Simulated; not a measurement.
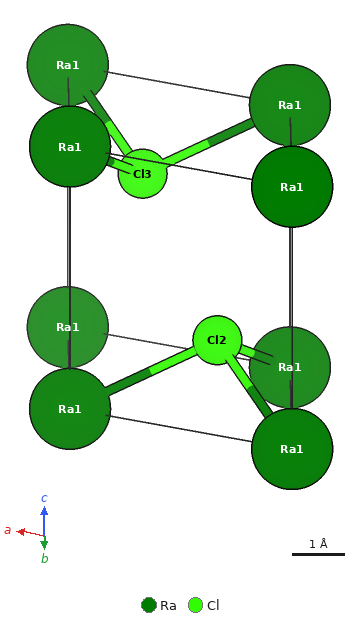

*The structure (ball-and-stick view of the cell of the calculation, seen at an oblique angle; atoms are numbered from 1 in the order of the input).*

Near neighbours in the crystal (not all of them lie inside the picture): Ra has 6 Cl at 3.16 Å; Cl has 3 Ra at 3.16 Å.

Single-point calculation of RaCl₂

The run: single-point calculation of RaCl₂ (3 atoms in the cell). Method and program: DFT PBE+D3(BJ), spin-orbit coupling, plane waves, PAW.

The structure was built on a prototype by a generator; it need not be a known phase. It belongs to a series of runs on one base structure; here: bulk with spin-orbit coupling. Figures and captions count atoms from 1; the log counts them from 0 in places.

Input file:
```yaml
crystal:
  lattice:
    - [4.9187470583, -1.0e-10, 0.0]
    - [-2.4593735291, 4.2597599073, 0.0]
    - [0.0, 0.0, 5.3349013958]
  atoms:
    - { symbol: Ra, position: [0.0, 0.0, 0.0] }
    - { symbol: Cl, position: [0.3333333333, 0.6666666667, 0.2598375223] }
    - { symbol: Cl, position: [0.6666666667, 0.3333333333, 0.7401624777] }
basis:
  ecutwfc: 600
  ecutrho_ratio: 5
kpoints:
  mp_grid: { grid: [6, 6, 4] }
hamiltonian:
  xc: pbe
  dispersion: d3bj
scf:
  occupations: { method: gaussian, width: 0.02 }
output:
  forces: true
  stress: true
  eigenvalues: true
magnetization:
  noncollinear: true
  spin_orbit: true
```

Hardware: 2 threads of Arm Neoverse V2, 24 GiB of memory available, shared host.

Launched with:
```bash
dft run input.yaml --threads 2 --pin off --max-ram 5632MiB --backend cpu --events-out ev --progress --plain --runs-dir out
```

What the program printed:
```
Engine: dft, aarch64-unknown-linux-gnu
Pseudopotentials: kind: paw_fr
Pseudopotential: Ra, paw, valence charge 20, recommended cutoff 540 eV (normal), Ra.paw
Pseudopotential: Cl, paw_fr, valence charge 7, recommended cutoff 420 eV (normal), Cl.paw#standard-fr
Functional definition: PBE
  parameter kappa = 0.804
  parameter beta = 0.06672455060314922
  exchange = pbe_x(kappa = kappa, mu = beta*pi^2/3)
  correlation = pbe_c(beta = beta)
non-collinear run that drives no moment, with spin-orbit: no starting moment large enough to seed its density (crystal.atoms[].spin), no starting occupations that ask for one, no magnetisation constraint and no magnetic field, so the semilocal B_xc is pinned to zero
Crystal: 3 atoms, lattice volume = 111.780 Å³
Basis set: ecut = 600 eV, 3717 PW (Γ), exchange–correlation on 90×90×96 points (8 copies of the dense FFT grid, shifted against one another)
Bands: 42, of which v1, the nominal top of the filled ones, is band 34 counted from 1 (33 counted from 0)
Symmetry: 12 space group operations + 12 with time reversal
Magnetic group: BNS 164.86 (UNI 1316), of the structure as read, at distance tolerance 4.8e-5 Å
k-points: 24 of 144
Projection manifold: j_resolved (fully-relativistic pseudo-atomic orbitals)
Non-local potential: Ra, projectors of the file, resolved by j, some branches' replaced by their own, l = 0: 3, l = 1: 6, l = 2: 6, l = 3: 6
Non-local potential: Cl, projectors of the file, l = 0: 2, l = 1: 4, l = 2: 4
PAW form: soft (Blöchl's): semilocal exchange-correlation on the pseudo side does not see the compensation charge
PAW one-centre angular grid: Ra, 590 points (default); XC on 96 Gauss nodes
PAW one-centre angular grid: Cl, 110 points (default); XC on 64 Gauss nodes
Initial density: superposition of atomic densities (chi_scale 0.1, normalization cell, long waves kept (reshape's long-wave potential 0.01 eV rms))
Initial wavefunctions: pseudopotential atomic-orbital guess
Functional: x = pbe(κ = 0.804, μ = 0.2195149727645171), c = pbe(β = 0.06672455060314922)
SCF iter   1: F=—  HF=-17532.511497 eV  |F-HF|=—  |Δ(HF+E_count)|=         —  Δρ=5.15e-2  dr2=7.56e0  dr2_m=0.00e0 (ungated)  ethr=3.10e-3  |M|=0.00e0 ∫|m|=0.00e0 μB  |m|>n=0.0e0 m-floor=0.0e0 τ_xc=0.0e0  β_m=0.30  ⟨swp⟩=14.6  Hψ=3382  notcnv=0
preconditioner: auto → Resta (q_TF=auto, 2.237 Å⁻¹)  ε∞=3.4  [insulator: Δε(μ)=3.070 eV  Ē_g=10.132 eV  σ=0.020 eV  W_gap=1.00  n_scr=20 (ndim 8)  ℏωp=15.7 eV  f_vac=0.003  D(μ)=0.00/eV (n_scr^D=0)  ε∞_Penn≈3.4]
spin=Noncollinear: Resta preconditioning applied to the charge; magnetization (m_x, m_y, m_z) channels mix plain (no charge-response kernel on spin).
SCF iter   2: F=—  HF=-17530.787546 eV  |F-HF|=—  |Δ(HF+E_count)|=    1.72e0  Δρ=2.92e-2  dr2=2.83e0  dr2_m=0.00e0 (ungated)  ethr=3.10e-3  |M|=0.00e0 ∫|m|=0.00e0 μB  |m|>n=0.0e0 m-floor=0.0e0 τ_xc=0.0e0  β_m=0.51  ⟨swp⟩=3.3  Hψ=993  notcnv=0  defer=74
SCF iter   3: F=—  HF=-17529.697731 eV  |F-HF|=—  |Δ(HF+E_count)|=    1.09e0  Δρ=8.16e-3  dr2=1.89e-1  dr2_m=0.00e0 (ungated)  ethr=3.10e-3  |M|=0.00e0 ∫|m|=0.00e0 μB  |m|>n=0.0e0 m-floor=0.0e0 τ_xc=0.0e0  β_m=0.73  ⟨swp⟩=6.1  Hψ=1094  notcnv=0  defer=74
SCF iter   4: F=—  HF=-17529.652701 eV  |F-HF|=—  |Δ(HF+E_count)|=   4.50e-2  Δρ=2.72e-3  dr2=1.17e-2  dr2_m=0.00e0 (ungated)  ethr=5.57e-4  |M|=0.00e0 ∫|m|=0.00e0 μB  |m|>n=0.0e0 m-floor=0.0e0 τ_xc=0.0e0  β_m=0.85  ⟨swp⟩=4.1  Hψ=983  notcnv=0  defer=78
SCF iter   5: F=—  HF=-17529.657239 eV  |F-HF|=—  |Δ(HF+E_count)|=   4.54e-3  Δρ=5.51e-4  dr2=4.83e-4  dr2_m=0.00e0 (ungated)  ethr=3.43e-5  |M|=0.00e0 ∫|m|=0.00e0 μB  |m|>n=0.0e0 m-floor=0.0e0 τ_xc=0.0e0  β_m=0.92  ⟨swp⟩=4.9  Hψ=908  notcnv=0  defer=76
SCF iter   6: F=—  HF=-17529.658484 eV  |F-HF|=—  |Δ(HF+E_count)|=   1.25e-3  Δρ=1.36e-4  dr2=2.56e-5  dr2_m=0.00e0 (ungated)  ethr=1.42e-6  |M|=0.00e0 ∫|m|=0.00e0 μB  |m|>n=0.0e0 m-floor=0.0e0 τ_xc=0.0e0  β_m=0.96  ⟨swp⟩=3.5  Hψ=867  notcnv=0  defer=76
SCF iter   7: F=—  HF=-17529.658602 eV  |F-HF|=—  |Δ(HF+E_count)|=   1.18e-4  Δρ=3.16e-5  dr2=1.17e-6  dr2_m=0.00e0 (ungated)  ethr=7.53e-8  |M|=0.00e0 ∫|m|=0.00e0 μB  |m|>n=0.0e0 m-floor=0.0e0 τ_xc=0.0e0  β_m=0.98  ⟨swp⟩=2.0  Hψ=871  notcnv=0  defer=76
SCF iter   8: F=-17529.658606 eV  HF=-17529.658606 eV  |F-HF|=2.02e-7  |Δ(HF+E_count)|=   3.79e-6  Δρ=7.76e-6  dr2=6.61e-8  dr2_m=0.00e0 (ungated)  ethr=2.94e-10  |M|=0.00e0 ∫|m|=0.00e0 μB  |m|>n=0.0e0 m-floor=0.0e0 τ_xc=0.0e0  ⟨swp⟩=16.7  Hψ=3511  notcnv=0
SCF 1 converged in 8 iterations: F = -17529.658606 eV  dr2 = 6.61e-8
  greatest PAW one-centre occupation: 0.993 electrons in one spin orbital (limit 2), on the Ra atom at site 0 (counted from 0), in its partial waves of l = 2
```

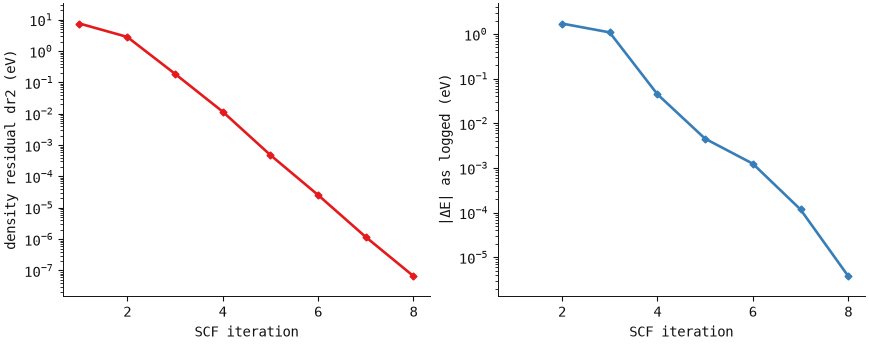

*Convergence of the self-consistent field: density residual dr2 and size of the energy change against the SCF iteration.*

The residual falls at every step.

```
SCF converged after 8 iterations
Magnetization: |M| = 0.0000 μB,  M = (+0.0000, +0.0000, +0.0000) μB
Absolute magnetization: 0.0000 μB (∫|m|)
  site 0: m = (+0.0000, +0.0000, +0.0000) μB, |m| = 0.0000 μB  (R = 1.30 Å)
  site 1: m = (+0.0000, +0.0000, +0.0000) μB, |m| = 0.0000 μB  (R = 1.30 Å)
  site 2: m = (+0.0000, +0.0000, +0.0000) μB, |m| = 0.0000 μB  (R = 1.30 Å)
Free energy (F): -17529.658606 eV
Harris-Foulkes:  -17529.658606 eV  (|F-HF|=2.02e-7)
Internal energy: -17529.658606 eV  (E = F + TS)
E sigma→0 (E₀):  -17529.658606 eV
Fermi energy:    5.353677 eV
--- Per-component energies (eV) ---
  E_band       = -670.248412
  E_kinetic    = 649.559656
  E_local      = -4005.611740  (includes V_loc(G=0)·N_el)
  E_nonlocal   = 546.726668
  E_hartree    = 1499.868395
  E_xc         = -815.155182
  E_vxc        = -441.538507  (∫ρ·V_xc dr)
  E_paw        = -12748.801122  (= ΣΔE_a)
  E_vpaw       = -419.120721  (= ΣTr[D̂ρ^β])
  E_aug_tail   = 0.000233  (compensation charges beyond the density's cutoff)
  E_ewald      = -2655.673112
  E_disp       = -0.572402  (pairwise vdW)
  E_smearing   = -0.000000  (= −TS)
  E_closure    = 0.000000  (closes the sum)
  Σ components = -17529.658606   (vs F -17529.658606, Δ=0.00e0)
--- Forces (eV/Å), atoms counted from 1 ---
  atom   1  Ra    -0.00000000    -0.00000000     0.00000000
  atom   2  Cl     0.00000000     0.00000000    -0.01079107
  atom   3  Cl    -0.00000000    -0.00000000     0.01079107
  max |Σ_I F_I| component: 2.31e-18 eV/Å
--- Stress (GPa, compression-positive) ---
       -0.051796       0.000000       0.000000
        0.000000      -0.051796      -0.000000
        0.000000      -0.000000      -0.045260
  P = ⅓ Tr σ = -0.0496 GPa (-0.496 kbar)
--- Band table (eV; the first three rows and the last of 24) ---
  k-point 0: bands = ["-60.9770", "-60.9770", "-60.9524", "-60.9524", "-55.4345", "-55.4345", "-55.4222", "-55.4222", "-55.4010", "-55.4010", "-23.7031", "-23.7031", "-9.9248", "-9.9248", "-9.5276", "-9.5276", "-9.0777", "-9.0777", "-4.1851", "-4.1851", "-4.0870", "-4.0870", "1.6130", "1.6130", "1.6956", "1.6956", "1.7096", "1.7096", "2.6690", "2.6690", "2.9128", "2.9128", "3.0457", "3.0457", "7.6617", "7.6617", "9.8846", "9.8846", "9.9217", "9.9217", "10.1940", "10.1940"]
  k-point 1: bands = ["-60.9770", "-60.9770", "-60.9524", "-60.9524", "-55.4345", "-55.4345", "-55.4222", "-55.4222", "-55.4010", "-55.4010", "-23.7026", "-23.7026", "-9.9651", "-9.9651", "-9.4502", "-9.4502", "-9.1197", "-9.1197", "-4.1796", "-4.1796", "-4.1004", "-4.1004", "1.7154", "1.7154", "1.7955", "1.7955", "1.8031", "1.8031", "2.5428", "2.5428", "2.7294", "2.7294", "2.7761", "2.7761", "8.4314", "8.4314", "9.5633", "9.5633", "9.5697", "9.5697", "10.4822", "10.4822"]
  k-point 2: bands = ["-60.9770", "-60.9770", "-60.9524", "-60.9524", "-55.4345", "-55.4345", "-55.4222", "-55.4222", "-55.4010", "-55.4010", "-23.7021", "-23.7021", "-9.9982", "-9.9982", "-9.3545", "-9.3545", "-9.1871", "-9.1871", "-4.1741", "-4.1741", "-4.1136", "-4.1136", "1.8488", "1.8488", "1.9105", "1.9105", "2.1016", "2.1016", "2.2177", "2.2177", "2.4164", "2.4164", "2.6116", "2.6116", "9.2908", "9.2908", "9.3031", "9.3031", "9.9598", "9.9598", "10.4897", "10.4897"]
  k-point 23: bands = ["-60.9770", "-60.9770", "-60.9524", "-60.9524", "-55.4345", "-55.4345", "-55.4222", "-55.4222", "-55.4010", "-55.4010", "-23.6893", "-23.6893", "-10.1421", "-10.1421", "-9.4823", "-9.4823", "-9.0259", "-9.0259", "-4.3585", "-4.3585", "-4.2191", "-4.2191", "1.8556", "1.8556", "2.0475", "2.0475", "2.1465", "2.1465", "2.4511", "2.4511", "2.7214", "2.7214", "2.7588", "2.7588", "10.0691", "10.0691", "10.1434", "10.1434", "10.8159", "10.8159", "10.9497", "10.9497"]
```

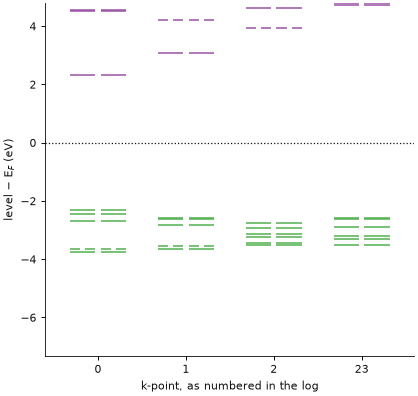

*Kohn–Sham levels near the Fermi level (dotted) at the few k-points that the log prints; levels within 0.02 eV of each other stand side by side.*

Among these points the highest filled and lowest empty levels are 4.62 eV apart, which is the gap on the mesh.

Key numbers:

| quantity | value |
| --- | --- |
| outcome | converged |
| space group (tolerance 0.01 Å) | P-3m1 (164) |
| electrons treated | 34 |
| free energy | −17529.6586 eV |
| Fermi energy | 5.354 eV |
| gap on the k-point mesh | 4.62 eV |
| net moment of the cell | 0.00 μB |
| integrated absolute moment | 0.00 μB |
| pressure | −0.05 GPa |
| largest force (length of the vector) | 0.011 eV/Å |
| wall time | 18 s (CPU time 35 s) |
| peak memory | 1.3 GiB |
